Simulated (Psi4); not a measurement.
**UN12-SX/6-31+G(d,p) (density fitting, Cartesian functions) run of AlClOF (SMILES [O][Al]([F])[Cl])**

Aim: the vertical doublet–quartet gap of AlClOF at UN12-SX/6-31+G** (density fitting, Cartesian functions), from 2 runs. 

The results are computed with Psi4 1.11.

3 further runs of the same task are left out: 3 set aside as unsound or not needed.

### 1 The structure to begin with

The species is AlClOF (4 atoms), meant as a doublet with charge 0. SMILES: `[O][Al]([F])[Cl]`. Geometry: relaxed at PBE0-D4/def2-TZVP.

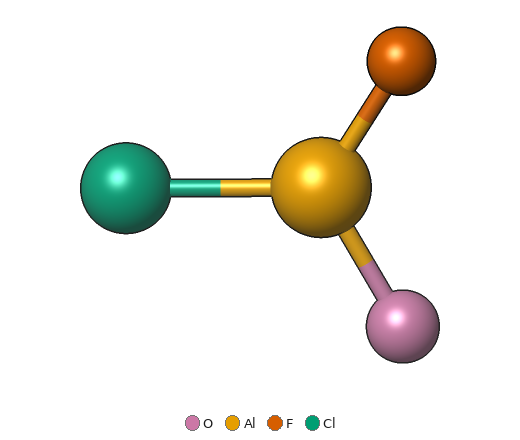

The structure, seen from a chosen angle (oxygen pink, aluminium amber, fluorine orange, chlorine teal).

### 2 Energy and one-electron properties at UN12-SX/6-31+G(d,p) (density fitting, Cartesian functions)

Input file calc.in:

```
memory 1600 mb

molecule geom {
  0 2
  O      0.993300     0.591700     1.294800
  Al     0.061900    -0.095200     0.016700
  F      0.278100    -1.671200    -0.348900
  Cl    -1.277700     1.114400    -0.982900
  symmetry c1
}

set basis 6-31+G**
set reference uks
set scf_type mem_df

e_tot, wfn = energy("n12-sx", return_wfn=True)
oeprop(wfn, "NO_OCCUPATIONS", "MBIS_CHARGES", title="N12-SX")
```

The run is started by

```
$ psi4 -n 1 calc.in calc.out
```

calc.out:

```text
Psi4 1.11 release

   => Loading Basis Set <=

    Name: 6-31+G**
    Role: ORBITAL
    Keyword: BASIS

         ---------------------------------------------------------
                                   SCF
                              UKS Reference
                        1 Threads,   1525 MiB Core
         ---------------------------------------------------------

  ==> Geometry <==

    Molecular point group: c1
    Full point group: C1

    Geometry (in Angstrom), charge = 0, multiplicity = 2:

       Center              X                  Y                   Z               Mass
    ------------   -----------------  -----------------  -----------------  -----------------
         O            1.218568266009     0.446103068316     1.499440623178    15.994914619570
         AL           0.287168266009    -0.240796931684     0.221340623178    26.981538530000
         F            0.503368266009    -1.816796931684    -0.144259376822    18.998403162730
         CL          -1.052431733991     0.968803068316    -0.778259376822    34.968852682000

  Running in c1 symmetry.

  Rotational constants: A =      0.23347  B =      0.10775  C =      0.07372 [cm^-1]
  Rotational constants: A =   6999.17390  B =   3230.22767  C =   2210.19041 [MHz]
  Nuclear repulsion =  186.705653566765818

  Charge       = 0
  Multiplicity = 2
  Electrons    = 47
  Nalpha       = 24
  Nbeta        = 23

  ==> Algorithm <==

  SCF Algorithm Type is MEM_DF.
  DIIS enabled.
  MOM disabled.
  Fractional occupation disabled.
  Guess Type is SAD.
  Energy threshold   = 1.00e-06
  Density threshold  = 1.00e-06
  Integral threshold = 1.00e-12

  ==> Primary Basis <==

  Basis Set: 6-31+G**
    Blend: 6-31+G**
    Number of shells: 36
    Number of basis functions: 84
    Number of Cartesian functions: 84
    Spherical Harmonics?: false
    Max angular momentum: 2

  ==> DFT Potential <==

   => LibXC <=

    Version 7.1.2

   => Composite Functional: N12-SX <=

   N12-SX Hybrid nonseparable GGA Exchange-Correlation Functional

    Deriv               =              1
    GGA                 =           TRUE
    Meta                =          FALSE

    Exchange Hybrid     =           TRUE
    MP2 Hybrid          =          FALSE

   => Exchange Functionals <=

    1.0000   XC_HYB_GGA_X_N12_SX [omega = 0.1100]

   => Exact (HF) Exchange <=

    -0.2500            HF,LR [omega = 0.1100]
    0.2500               HF

   => Correlation Functionals <=

    1.0000   XC_GGA_C_N12_SX

   => LibXC Density Thresholds  <==

    XC_GGA_C_N12_SX:  1.00E-14
    XC_HYB_GGA_X_N12_SX:  1.00E-14

   => Molecular Quadrature <=

    Radial Scheme          =       TREUTLER
    Pruning Scheme         =           NONE
    Nuclear Scheme         =       TREUTLER

    Blocking Scheme        =         OCTREE
    BS radius alpha        =              1
    Pruning alpha          =              1
    Radial Points          =             75
    Spherical Points       =            302
    Total Points           =          88005
    Total Blocks           =            737
    Max Points             =            252
    Max Functions          =             82
    Weights Tolerance      =       1.00E-15

   => Loading Basis Set <=

    Name: (6-31+G** AUX)
    Role: JKFIT
    Keyword: DF_BASIS_SCF

  ==> Integral Setup <==

  DFHelper Memory: AOs need 0.082 GiB; user supplied 0.941 GiB.
  SCF_SUBTYPE=INCORE selected. In-core MEM_DF algorithm will be used.
  Using in-core AOs.

  ==> MemDFJK: Density-Fitted J/K Matrices <==

    J tasked:                   Yes
    K tasked:                   Yes
    wK tasked:                  Yes
    Omega:                1.100E-01
    Memory [MiB]:               964
    Algorithm:                 Core
    Schwarz Cutoff:           1E-12
    Mask sparsity (%):       1.4456
    Fitting Condition:        1E-10

   => Auxiliary Basis Set <=

  Basis Set: (6-31+G** AUX)
    Blend: HEAVY-AUG-CC-PVDZ-JKFIT
    Number of shells: 136
    Number of basis functions: 502
    Number of Cartesian functions: 502
    Spherical Harmonics?: false
    Max angular momentum: 3

  Cached 100.0% of DFT collocation blocks in 0.176 [GiB].

  Minimum eigenvalue in the overlap matrix is 1.5486307845E-03.
  Reciprocal condition number of the overlap matrix is 1.9399447201E-04.
    Using symmetric orthogonalization.

  ==> Pre-Iterations <==

  SCF Guess: Superposition of Atomic Densities via on-the-fly atomic UHF (no occupation information).

   -------------------------
    Irrep   Nso     Nmo
   -------------------------
     A         84      84
   -------------------------
    Total      84      84
   -------------------------

  ==> Iterations <==

                           Total Energy        Delta E     RMS |[F,P]|

   @DF-UKS iter SAD:  -876.84813650872582   -8.76848e+02   0.00000e+00
   @DF-UKS iter   1:  -876.81612987766505    3.20066e-02   1.42644e-02 ADIIS/DIIS
   @DF-UKS iter   2:  -868.21227771332667    8.60385e+00   3.04534e-02 ADIIS/DIIS
   @DF-UKS iter   3:  -877.30689385656444   -9.09462e+00   7.20410e-03 ADIIS/DIIS
   @DF-UKS iter   4:  -877.08350219550221    2.23392e-01   1.26814e-02 ADIIS/DIIS
   @DF-UKS iter   5:  -877.54974378365750   -4.66242e-01   3.88557e-03 ADIIS/DIIS
   @DF-UKS iter   6:  -877.60018595151621   -5.04422e-02   1.89244e-03 ADIIS/DIIS
   @DF-UKS iter   7:  -877.61147378313740   -1.12878e-02   6.56440e-04 ADIIS/DIIS
   @DF-UKS iter   8:  -877.61350241860248   -2.02864e-03   6.84920e-05 DIIS
   @DF-UKS iter   9:  -877.61352149091510   -1.90723e-05   1.58284e-05 DIIS
   @DF-UKS iter  10:  -877.61352311127200   -1.62036e-06   4.76795e-06 DIIS
   @DF-UKS iter  11:  -877.61352350345760   -3.92186e-07   2.50967e-06 DIIS
   @DF-UKS iter  12:  -877.61352371670603   -2.13248e-07   1.40268e-06 DIIS
   @DF-UKS iter  13:  -877.61352383203234   -1.15326e-07   7.74145e-07 DIIS
  Energy and wave function converged.

  ==> Post-Iterations <==

   Electrons on quadrature grid:
      Nalpha   =   24.0000235234 ; deviation = 2.352e-05
      Nbeta    =   23.0000336911 ; deviation = 3.369e-05
      Ntotal   =   47.0000572145 ; deviation = 5.721e-05

   @Spin Contamination Metric:   3.330684091E-03
   @S^2 Expected:                7.500000000E-01
   @S^2 Observed:                7.533306841E-01
   @S   Expected:                5.000000000E-01
   @S   Observed:                5.000000000E-01

    Orbital Energies [Eh]
    ---------------------

    Alpha Occupied:

       1A   -101.929010     2A    -56.355743     3A    -24.771087
       4A    -19.289455     5A     -9.376986     6A     -7.224184
       7A     -7.219879     8A     -7.219695     9A     -4.173378
      10A     -2.791511    11A     -2.787118    12A     -2.785944
      13A     -1.162062    14A     -0.982835    15A     -0.837900
      16A     -0.495394    17A     -0.453031    18A     -0.442355
      19A     -0.437976    20A     -0.421100    21A     -0.397557
      22A     -0.374549    23A     -0.356774    24A     -0.354243

    Alpha Virtual:

      25A     -0.068103    26A     -0.034953    27A      0.010115
      28A      0.013079    29A      0.028995    30A      0.030974
      31A      0.063958    32A      0.072459    33A      0.084616
      34A      0.104342    35A      0.124002    36A      0.132250
      37A      0.179226    38A      0.187434    39A      0.210434
      40A      0.236232    41A      0.262628    42A      0.276864
      43A      0.282400    44A      0.294380    45A      0.308729
      46A      0.317805    47A      0.408620    48A      0.432737
      49A      0.462168    50A      0.486808    51A      0.509126
      52A      0.616158    53A      0.635795    54A      0.679794
      55A      0.690578    56A      0.772030    57A      0.798564
      58A      0.841986    59A      0.853818    60A      0.936328
      61A      0.982534    62A      1.147924    63A      1.157674
      64A      1.203360    65A      1.277243    66A      1.483121
      67A      1.514445    68A      1.596999    69A      1.648835
      70A      1.734960    71A      1.742088    72A      1.817711
      73A      1.828021    74A      1.871994    75A      1.931835
      76A      2.010437    77A      2.013599    78A      2.124815
      79A      2.167922    80A      2.468175    81A      2.668274
      82A      4.033577    83A      4.299399    84A      5.630350

    Beta Occupied:

       1A   -101.928784     2A    -56.355933     3A    -24.770752
       4A    -19.256826     5A     -9.376831     6A     -7.224070
       7A     -7.219902     8A     -7.219342     9A     -4.173549
      10A     -2.791648    11A     -2.787150    12A     -2.786138
      13A     -1.161509    14A     -0.909733    15A     -0.836463
      16A     -0.493512    17A     -0.443237    18A     -0.442153
      19A     -0.427451    20A     -0.379748    21A     -0.363868
      22A     -0.354268    23A     -0.341584

    Beta Virtual:

      24A     -0.203692    25A     -0.065730    26A     -0.033475
      27A      0.014000    28A      0.016025    29A      0.030341
      30A      0.030659    31A      0.064813    32A      0.073983
      33A      0.084401    34A      0.107704    35A      0.125337
      36A      0.146318    37A      0.180789    38A      0.192848
      39A      0.225426    40A      0.241828    41A      0.262817
      42A      0.275252    43A      0.286661    44A      0.296233
      45A      0.312242    46A      0.320746    47A      0.407780
      48A      0.432653    49A      0.464944    50A      0.488700
      51A      0.508754    52A      0.616272    53A      0.636548
      54A      0.682145    55A      0.691518    56A      0.779465
      57A      0.800028    58A      0.843096    59A      0.856089
      60A      0.936852    61A      0.993346    62A      1.158856
      63A      1.206154    64A      1.228079    65A      1.280113
      66A      1.491701    67A      1.515708    68A      1.597415
      69A      1.658849    70A      1.795399    71A      1.799109
      72A      1.820927    73A      1.850665    74A      1.891458
      75A      1.940081    76A      2.013227    77A      2.014127
      78A      2.127545    79A      2.187501    80A      2.492787
      81A      2.671752    82A      4.073576    83A      4.300192
      84A      5.630596

    Final Occupation by Irrep:
              A
    DOCC [    23 ]
    SOCC [     1 ]
    NA   [    24 ]
    NB   [    23 ]

  @DF-UKS Final Energy:  -877.61352383203234

   => Energetics <=

    Nuclear Repulsion Energy =            186.7056535667658181
    One-Electron Energy =               -1587.4044751504247870
    Two-Electron Energy =                 573.6562475324882371
    DFT Exchange-Correlation Energy =     -50.5709497808614543
    Empirical Dispersion Energy =           0.0000000000000000
    VV10 Nonlocal Energy =                  0.0000000000000000
    Total Energy =                       -877.6135238320323424

  UHF NO Occupations:
  HONO-2 :   22  A 1.9994097
  HONO-1 :   23  A 1.9993946
  HONO-0 :   24  A 1.0000000
  LUNO+0 :   25  A 0.0006054
  LUNO+1 :   26  A 0.0005903
  LUNO+2 :   27  A 0.0003242
  LUNO+3 :   28  A 0.0001429

Computation Completed

Properties will be evaluated at   0.000000,   0.000000,   0.000000 [a0]

Properties computed using the SCF density matrix

 Multipole Moments:

 ------------------------------------------------------------------------------------
     Multipole            Electronic (a.u.)      Nuclear  (a.u.)        Total (a.u.)
 ------------------------------------------------------------------------------------

 L = 1.  Multiply by 2.5417464519 to convert [e a0] to [Debye]
 Dipole X            :         -0.3768028            0.2281060           -0.1486968
 Dipole Y            :         -1.0247882            1.0524720            0.0276838
 Dipole Z            :         -0.8021106            0.6504613           -0.1516493
 Magnitude           :                                                    0.2141837

 ------------------------------------------------------------------------------------

	total time  =          8 seconds =       0.13 minutes

Properties will be evaluated at   0.000000,   0.000000,   0.000000 [a0]

Properties computed using the N12-SX density matrix

  ==> Computing MBIS Charges <==

  Electron Count from Grid (Expected Number): 47.00005 (47.00000)
  Difference:  0.00005

  MBIS Charges: (a.u.)
   Center  Symbol  Z      Pop.       Charge
      1       O    8    8.591625   -0.591625
      2      AL   13   11.228702    1.771298
      3       F    9    9.620122   -0.620122
      4      CL   17   17.559599   -0.559599

  MBIS Dipoles: [e a0]
   Center  Symbol  Z        X           Y           Z
      1       O    8    0.127624    0.083983    0.171262
      2      AL   13    0.026874   -0.063011    0.005267
      3       F    9    0.028805   -0.202585   -0.045889
      4      CL   17   -0.453931    0.409787   -0.338754

  MBIS Quadrupoles: [e a0^2]
   Center  Symbol  Z      XX        XY        XZ        YY        YZ        ZZ
      1       O    8   -4.6070   -0.3043    0.0999   -4.1435   -0.0795   -4.7265
      2      AL   13   -3.9963    0.0626   -0.1483   -4.0971   -0.0304   -4.0118
      3       F    9   -4.0521   -0.0046    0.0001   -4.0049    0.0137   -4.0485
      4      CL   17   -10.3512    0.0967   -0.0792   -10.3352    0.0709   -10.3041

  MBIS Octupoles: [e a0^3]
   Center  Symbol  Z      XXX       XXY       XXZ       XYY       XYZ       XZZ       YYY       YYZ       YZZ       ZZZ
      1       O    8    0.3027    0.0285    0.1354    0.0926   -0.0312    0.0943    0.2126    0.1390    0.0280    0.3624
      2      AL   13   -0.1413   -0.2097    0.0537   -0.0288   -0.0830    0.0926    0.2178    0.1261   -0.0708   -0.2884
      3       F    9    0.0493   -0.1205   -0.0207    0.0187   -0.0116    0.0154   -0.3062   -0.0141   -0.1157   -0.0812
      4      CL   17   -2.2844    0.7929   -0.7065   -0.8734    0.1484   -0.8302    2.1043   -0.5993    0.7193   -1.6642

  MBIS Radial Moments:
   Center  Symbol  Z      [a0^2]      [a0^3]      [a0^4]
      1       O    8   13.477019   26.754027   64.071172
      2      AL   13   12.105298   31.295772   112.472272
      3       F    9   12.105422   21.366655   45.498140
      4      CL   17   30.990542   75.302786   221.104437

  MBIS Valence Widths: [a0]
   Center  Symbol  Z     Width
      1       O    8    0.402782
      2      AL   13    0.676630
      3       F    9    0.355254
      4      CL   17    0.535851

  MBIS Valence Charges: (a.u.)
   Center  Symbol  Z     Charge
      1       O    8   -6.953542
      2      AL   13   -1.614873
      3       F    9   -7.997100
      4      CL   17   -8.978589
  Natural Orbital Occupations:

  Alpha Occupations:
  HONO-2 :   22  A    1.000
  HONO-1 :   23  A    1.000
  HONO-0 :   24  A    1.000
  LUNO+0 :   25  A    0.000
  LUNO+1 :   26  A    0.000
  LUNO+2 :   27  A    0.000
  LUNO+3 :   28  A    0.000

  Beta Occupations:
  HONO-2 :   21  A    1.000
  HONO-1 :   22  A    1.000
  HONO-0 :   23  A    1.000
  LUNO+0 :   24  A    0.000
  LUNO+1 :   25  A    0.000
  LUNO+2 :   26  A    0.000
  LUNO+3 :   27  A    0.000

  Total Occupations:
  HONO-2 :   21  A    2.000
  HONO-1 :   22  A    2.000
  HONO-0 :   23  A    2.000
  LUNO+0 :   24  A    1.000
  LUNO+1 :   25  A    0.000
  LUNO+2 :   26  A    0.000
  LUNO+3 :   27  A    0.000

    Psi4 run time: 0:00:14.40
```

Wall time 16 s (1 thread of Intel Xeon Platinum 8259CL at 2.50GHz (Skylake/Cascade Lake), shared host); peak memory 0.47 GiB.

Atomic charges (e):

```
atom    MBIS
  O1  -0.592
 Al2  +1.771
  F3  -0.620
 Cl4  -0.560
```

(Continued in part 2 of 2.)
